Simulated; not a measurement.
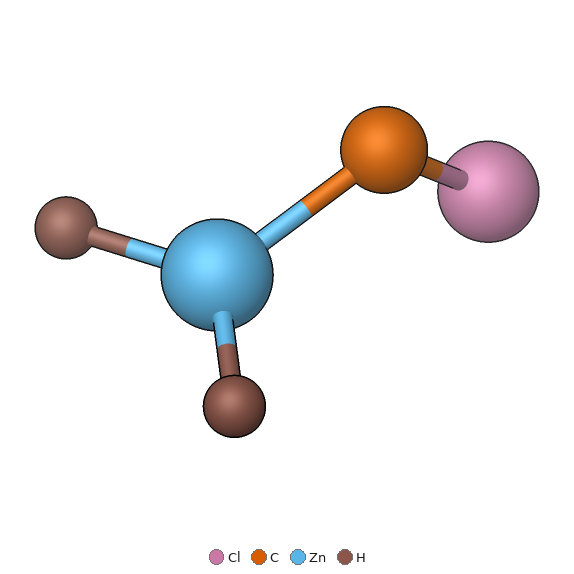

State: charge −1, singlet. The computed structure is the end point of a PBE0-D4/def2-TZVPD optimisation. No frequency run is at hand to confirm it as a minimum. Method: RKS PBE0-D4/def2-TZVPPD.

Predict the main results.

The species is CH₂ClZn⁻.
- HOMO energy (Kohn–Sham orbital): −0.33 eV

A run of the PBE0-D4/def2-TZVPPD calculation behind this (5 atoms in its input) took 4 s (wall time) on 2 threads of Arm Neoverse V1. The host was shared with other jobs. The program was a development build.
